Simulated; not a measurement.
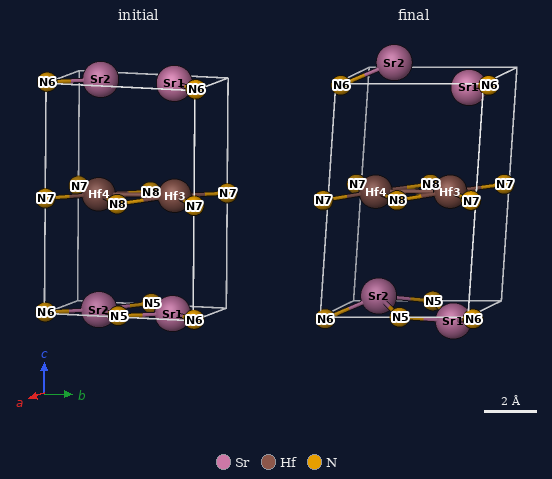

The structure of solid SrHfN₂ (a generated structure, set up in P1) (coarse preliminary run) before (left) and after (right) a relaxation, at one scale.

Style: ball-and-stick. Shown: the cell of the calculation, slightly off an axis.

The calculation used an electronic-structure code, DFT PBE, scalar-relativistic, plane waves, PAW.

Input file:
```yaml
crystal:
  lattice:
    - [-0.0269220723, -3.2257152741, 0.0298765069]
    - [-6.4153051142, -0.0538441447, -0.0781091913]
    - [-0.1119664404, 0.085653585, -9.114025447]
  atoms:
    - { symbol: Sr, position: [0.4965266348, 0.7495742238, 0.9957116705] }
    - { symbol: Sr, position: [0.4947889173, 0.2540715485, 0.9968587465] }
    - { symbol: Hf, position: [0.5122008359, 0.7602942713, 0.5088937532] }
    - { symbol: Hf, position: [0.5162350828, 0.2513550718, 0.499043722] }
    - { symbol: "N", position: [1.0008564342, 0.4971165514, 1.0052251141] }
    - { symbol: "N", position: [0.9718667173, 0.0005839426, 1.0039111824] }
    - { symbol: "N", position: [1.0047662786, 1.0023306307, 0.5001356205] }
    - { symbol: "N", position: [1.002759099, 0.4846737598, 0.4902201908] }
basis:
  ecutwfc: 420
kpoints:
  mp_grid: { grid: [6, 4, 4] }
hamiltonian:
  xc: pbe
scf:
  occupations: { method: gaussian, width: 0.2 }
  lower_state_search: "off"
output:
  forces: true
  stress: true
  eigenvalues: true
relax:
  adjacent_minimum: "off"
  f_tol: 0.025
  max_steps: 60
  cell: { stress_tol: 0.25 }
```

Command:
```bash
dft run input.yaml --threads 1 --pin off --max-ram 2048MiB --backend cpu --events-out ev --progress --plain --runs-dir out
```

Q: Summarise the run.

A: The run was cut off at its time limit before the relaxation converged, so the last structure is only a point on the way. Over 4 geometry steps the energy falls by 0.637 eV per cell of the calculation. Largest force component: 1.2 eV/Å at the start, 0.77 eV/Å at the end. The pressure goes from 0.54 to −0.86 GPa. The atom that moves furthest relative to the cell is Sr2 (0.56 Å roughly along [−1 0 1]). Largest moves by element: Sr 0.56 Å, N 0.28 Å, Hf 0.27 Å. The volume changes by −0.8 %, with a 3.226 → 3.218 Å (−0.3 %), b 6.416 → 6.373 Å (−0.7 %), c 9.115 → 9.237 Å (+1.3 %), α 88.6° → 83.6°, β 91.1° → 96.4°, γ 89.0° → 89.7°. Near-neighbour distances that change, for instance: Hf3–N8 2.441 → 2.224 Å, Sr2–N6 2.219 → 2.376 Å, Sr1–Sr2 3.237 → 3.376 Å, Hf4–N8 2.188 → 2.322 Å. Bond angles that change, for instance: N5–Sr2–N6 176.5° → 152.7°, N5–Sr2–N6 175.7° → 152.9°, N5–Sr1–N6 175.8° → 158.1°. The space group stays P1 (No. 1). Cost: 4.5 min on 1 thread of Intel(R) Xeon(R) Platinum 8259CL CPU @ 2.50GHz (Skylake/Cascade Lake), with other jobs on the host, peak memory 0.73 GiB.
